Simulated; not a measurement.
**Run report: Ag3SF, single-point calculation**

System: Ag3SF (Pm-3m, 5 atoms in the cell).
Method: DFT, PBE, dispersion d3bj, plane waves, PAW, no spin polarisation.

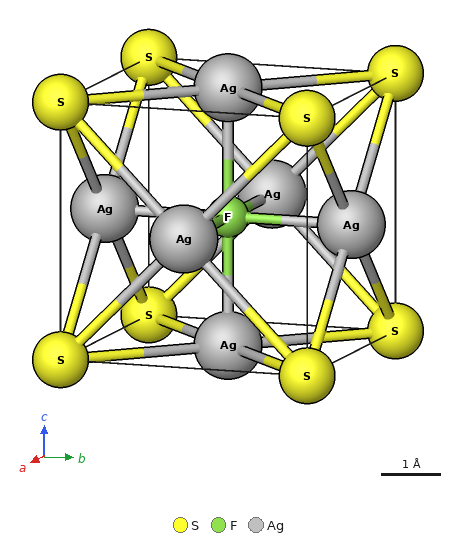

*The structure (ball-and-stick view of the cell of the calculation, seen slightly off an axis).*

The input:
```yaml
crystal:
  lattice:
    - [4.5154, 0.0, 0.0]
    - [0.0, 4.5154, 0.0]
    - [0.0, 0.0, 4.5154]
  atoms:
    - { symbol: S, position: [0.0, 0.0, 0.0] }
    - { symbol: F, position: [0.5, 0.5, 0.5] }
    - { symbol: Ag, position: [0.5, 0.5, 0.0] }
    - { symbol: Ag, position: [0.5, 0.0, 0.5] }
    - { symbol: Ag, position: [0.0, 0.5, 0.5] }
basis:
  ecutwfc: 420
kpoints:
  mp_grid: { grid: [8, 8, 8] }
hamiltonian:
  xc: pbe
  dispersion: d3bj
scf:
  occupations: { method: fermi_dirac, width: 0.15 }
  initial_density: { chi_scale: 0.1 }
output:
  forces: true
  eigenvalues: true
  stress: true
```

Run on 2 threads of Arm Neoverse V1, 24 GiB of memory available, shared host.

Launch command:
```bash
dft run input.yaml --threads 2 --pin off --max-ram 5120MiB --backend cpu --events-out ev --progress --plain --runs-dir out
```

Log:
```
band count auto-derived: 43 (N_el = 70.0; filled up to band 35; 42 by the electrons, moments and atoms)
Engine: dft, aarch64-unknown-linux-gnu
Pseudopotentials: kind: paw
Pseudopotential: S, paw, valence charge 6, recommended cutoff 420 eV (normal), S.paw
Pseudopotential: F, paw, valence charge 7, recommended cutoff 420 eV (normal), F.paw
Pseudopotential: Ag, paw, valence charge 19, recommended cutoff 420 eV (normal), Ag.paw
Functional definition: PBE
  parameter kappa = 0.804
  parameter beta = 0.06672455060314922
  exchange = pbe_x(kappa = kappa, mu = beta*pi^2/3)
  correlation = pbe_c(beta = beta)
Crystal: 5 atoms, lattice volume = 92.064 Å³
Basis set: ecut = 420 eV, 1791 PW (Γ), exchange–correlation on 64×64×64 points (8 copies of the dense FFT grid, shifted against one another)
Bands: 43, of which v1, the nominal top of the filled ones, is band 35 counted from 1 (34 counted from 0)
Symmetry: 48 space group operations
Space group: Pm-3m (ITA 221), of the structure as read, at distance tolerance 4.5e-5 Å
k-points: 35 of 512
Non-local potential: S, projectors of the file, l = 0: 2, l = 1: 2, l = 2: 2
Non-local potential: F, projectors of the file, l = 0: 2, l = 1: 2, l = 2: 1
Non-local potential: Ag, projectors of the file, l = 0: 3, l = 1: 2, l = 2: 2, l = 3: 1
PAW form: soft (Blöchl's): semilocal exchange-correlation on the pseudo side does not see the compensation charge
PAW one-centre angular grid: S, 110 points (default); XC on 64 Gauss nodes
PAW one-centre angular grid: F, 110 points (default); XC on 64 Gauss nodes
PAW one-centre angular grid: Ag, 590 points (default); XC on 64 Gauss nodes
Initial density: superposition of atomic densities (chi_scale 0.1, normalization cell, long waves kept (reshape's long-wave potential 0.02 eV rms))
Initial wavefunctions: pseudopotential atomic-orbital guess
Functional: x = pbe(κ = 0.804, μ = 0.2195149727645171), c = pbe(β = 0.06672455060314922)
SCF iter   1: F=—  HF=-24492.493170 eV  |F-HF|=—  |Δ(HF+E_count)|=         —  Δρ=2.76e-1  dr2=8.14e1  ethr=3.10e-3  ⟨swp⟩=5.7  Hψ=5149  notcnv=0  defer=3
preconditioner: auto → Kerker (q_TF=auto, 2.607 Å⁻¹)  [metal: Δε(μ)=0.069 eV  Ē_g=10.092 eV  σ=0.150 eV  W_gap=0.11  n_scr=26 (ndim 8)  ℏωp=26.2 eV  f_vac=0.002  D(μ)=1.29/eV (n_scr^D=6)]
SCF iter   2: F=—  HF=-24485.571444 eV  |F-HF|=—  |Δ(HF+E_count)|=    6.92e0  Δρ=1.45e-1  dr2=2.64e1  ethr=3.10e-3  ⟨swp⟩=3.2  Hψ=2978  notcnv=0  defer=30
preconditioner: auto → Resta (q_TF=auto, 2.607 Å⁻¹)  ε∞=8.1  [insulator: Δε(μ)=0.457 eV  Ē_g=9.830 eV  σ=0.150 eV  W_gap=0.61  n_scr=26 (ndim 8)  ℏωp=26.2 eV  f_vac=0.007  D(μ)=0.78/eV (n_scr^D=0)  ε∞_Penn≈8.1]
SCF iter   3: F=—  HF=-24481.899998 eV  |F-HF|=—  |Δ(HF+E_count)|=    3.67e0  Δρ=3.16e-2  dr2=2.33e0  ethr=3.10e-3  ⟨swp⟩=3.1  Hψ=2981  notcnv=0  defer=42
SCF iter   4: F=—  HF=-24481.350621 eV  |F-HF|=—  |Δ(HF+E_count)|=   5.49e-1  Δρ=1.39e-2  dr2=2.84e-1  ethr=3.10e-3  ⟨swp⟩=2.2  Hψ=2014  notcnv=0  defer=50
SCF iter   5: F=—  HF=-24481.286716 eV  |F-HF|=—  |Δ(HF+E_count)|=   6.39e-2  Δρ=3.40e-3  dr2=9.86e-3  ethr=4.06e-4  ⟨swp⟩=2.8  Hψ=2751  notcnv=0  defer=45
SCF iter   6: F=—  HF=-24481.288100 eV  |F-HF|=—  |Δ(HF+E_count)|=   1.38e-3  Δρ=1.04e-3  dr2=1.69e-3  ethr=1.41e-5  ⟨swp⟩=2.1  Hψ=2226  notcnv=0  defer=45
SCF iter   7: F=—  HF=-24481.287873 eV  |F-HF|=—  |Δ(HF+E_count)|=   2.27e-4  Δρ=3.20e-4  dr2=1.89e-4  ethr=2.41e-6  ⟨swp⟩=2.0  Hψ=2270  notcnv=0  defer=45
SCF iter   8: F=—  HF=-24481.287835 eV  |F-HF|=—  |Δ(HF+E_count)|=   3.81e-5  Δρ=7.63e-5  dr2=9.59e-6  ethr=2.69e-7  ⟨swp⟩=1.6  Hψ=1506  notcnv=0  defer=45
SCF iter   9: F=—  HF=-24481.288814 eV  |F-HF|=—  |Δ(HF+E_count)|=   9.79e-4  Δρ=2.24e-5  dr2=2.73e-7  ethr=1.37e-8  ⟨swp⟩=2.0  Hψ=2282  notcnv=0  defer=45
SCF iter  10: F=-24481.288815 eV  HF=-24481.288815 eV  |F-HF|=8.08e-10  |Δ(HF+E_count)|=   1.55e-7  Δρ=2.63e-6  dr2=3.75e-9  ethr=1.43e-10  ⟨swp⟩=10.1  Hψ=6677  notcnv=0
SCF 1 converged in 10 iterations: F = -24481.288815 eV  dr2 = 3.75e-9
  greatest PAW one-centre occupation: 1.000 electrons in one spin orbital (limit 2), on the Ag atom at site 4 (counted from 0), in its partial waves of l = 0
```

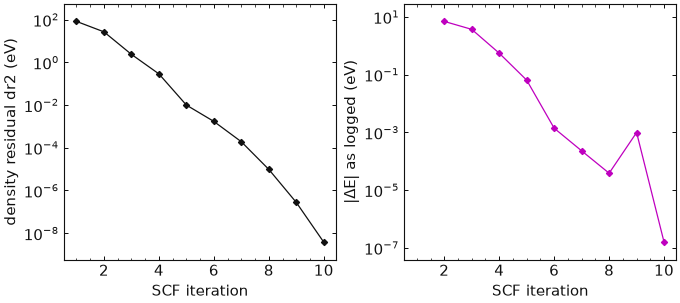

*Convergence of the self-consistent field: density residual dr2 and size of the energy change against the SCF iteration.*

The residual falls at every step.

```
SCF converged after 10 iterations
Free energy (F): -24481.288815 eV
Harris-Foulkes:  -24481.288815 eV  (|F-HF|=8.08e-10)
Internal energy: -24481.235282 eV  (E = F + TS)
E sigma→0 (E₀):  -24481.262048 eV
Entropy (-TS):   -0.053533 eV (-10.707 meV/atom)
Fermi energy:    10.392866 eV
--- Per-component energies (eV) ---
  E_band       = -1002.812468
  E_kinetic    = 1894.729011
  E_local      = -9605.938270  (includes V_loc(G=0)·N_el)
  E_nonlocal   = 353.331681
  E_hartree    = 4279.874021
  E_xc         = -724.793227
  E_vxc        = -885.253603  (∫ρ·V_xc dr)
  E_paw        = -12515.944532  (= ΣΔE_a)
  E_vpaw       = -1319.435325  (= ΣTr[D̂ρ^β])
  E_aug_tail   = 0.003052  (compensation charges beyond the density's cutoff)
  E_ewald      = -8160.776676
  E_disp       = -1.720340  (pairwise vdW)
  E_smearing   = -0.053533  (= −TS)
  E_closure    = 0.000000  (closes the sum)
  Σ components = -24481.288815   (vs F -24481.288815, Δ=0.00e0)
--- Forces (eV/Å), atoms counted from 1 ---
  atom   1  S     -0.00000000     0.00000000     0.00000000
  atom   2  F      0.00000000     0.00000000     0.00000000
  atom   3  Ag     0.00000000    -0.00000000    -0.00000000
  atom   4  Ag     0.00000000    -0.00000000     0.00000000
  atom   5  Ag     0.00000000     0.00000000     0.00000000
  max |Σ_I F_I| component: 1.91e-28 eV/Å
--- Stress (GPa, compression-positive) ---
       -0.125436       0.000000       0.000000
       -0.000000      -0.125436       0.000000
        0.000000       0.000000      -0.125436
  P = ⅓ Tr σ = -0.1254 GPa (-1.254 kbar)
--- Band table (eV; the first three rows and the last of 35) ---
  k-point 0: bands = ["-80.1929", "-80.1891", "-80.1891", "-43.7397", "-43.7397", "-43.7397", "-43.7170", "-43.7170", "-43.7170", "-43.7057", "-43.7057", "-43.7057", "-14.2408", "-1.2038", "4.0585", "4.0585", "4.0585", "6.3090", "6.3090", "6.3090", "6.6244", "6.6244", "7.4755", "7.4792", "7.4792", "7.4792", "7.6762", "7.6762", "8.0854", "8.1869", "8.1869", "8.1869", "8.7320", "8.8260", "8.8260", "8.8260", "14.5615", "14.5615", "17.2594", "17.2594", "17.2594", "20.2052", "20.2052"]
  k-point 1: bands = ["-80.1928", "-80.1892", "-80.1891", "-43.7390", "-43.7390", "-43.7385", "-43.7172", "-43.7172", "-43.7170", "-43.7070", "-43.7062", "-43.7062", "-14.2332", "-1.1816", "3.8626", "4.0267", "4.0267", "6.3249", "6.3595", "6.3595", "6.5776", "6.6783", "7.3901", "7.4118", "7.4118", "7.4612", "7.6781", "7.7854", "8.0477", "8.1187", "8.1187", "8.1869", "8.2341", "9.0091", "9.0091", "9.6389", "14.4690", "14.6294", "17.1332", "17.1332", "17.4211", "19.2671", "19.6032"]
  k-point 2: bands = ["-80.1924", "-80.1896", "-80.1891", "-43.7372", "-43.7372", "-43.7350", "-43.7177", "-43.7177", "-43.7171", "-43.7108", "-43.7075", "-43.7075", "-14.2148", "-1.1269", "3.4624", "3.9551", "3.9551", "6.3266", "6.3655", "6.4636", "6.4636", "6.8256", "7.2352", "7.3229", "7.3229", "7.4154", "7.6808", "7.9416", "7.9726", "7.9726", "8.0204", "8.1268", "8.1871", "9.3838", "9.3838", "10.5957", "14.1330", "14.8439", "16.7087", "16.7087", "17.9149", "18.0481", "19.2115"]
  k-point 34: bands = ["-80.1904", "-80.1904", "-80.1904", "-43.7561", "-43.7327", "-43.7327", "-43.7327", "-43.7093", "-43.7093", "-43.7055", "-43.7055", "-43.7055", "-14.0843", "-0.9148", "2.6837", "2.6837", "2.6837", "6.9813", "6.9813", "6.9813", "7.0124", "7.0124", "7.0124", "7.1680", "7.6652", "7.6652", "7.8501", "7.8501", "7.8501", "8.0789", "8.0789", "8.0789", "8.9308", "8.9308", "8.9308", "13.7487", "13.7487", "13.7487", "15.0807", "16.5021", "16.5021", "16.5021", "22.9124"]
```

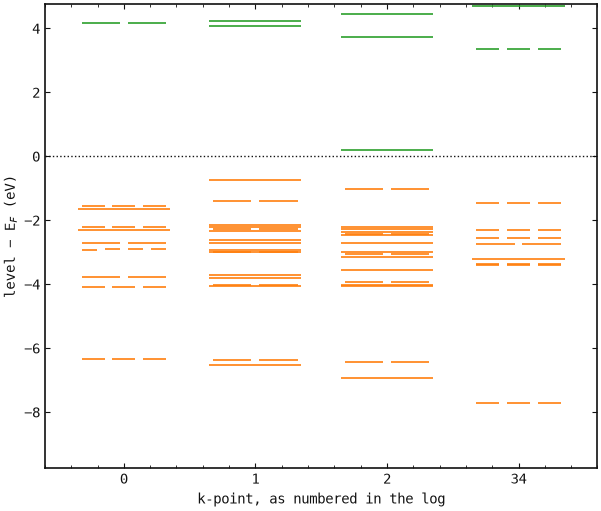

*Kohn–Sham levels near the Fermi level (dotted) at the few k-points that the log prints; levels within 0.02 eV of each other stand side by side.*

The system is metallic on the full mesh.

Summary:

| quantity | value |
| --- | --- |
| outcome | converged |
| space group (tolerance 0.01 Å) | Pm-3m (221) |
| electrons treated | 70 |
| free energy | −24481.2888 eV |
| Fermi energy | 10.393 eV |
| gap on the k-point mesh | none (metallic) |
| pressure | −0.13 GPa |
| largest force (length of the vector) | under 0.001 eV/Å |
| wall time | 4.5 s (CPU time 8.9 s) |
| peak memory | 0.4 GiB |

Settings chosen away from the usual ones: scf.initial_density.chi_scale set to 0.1.
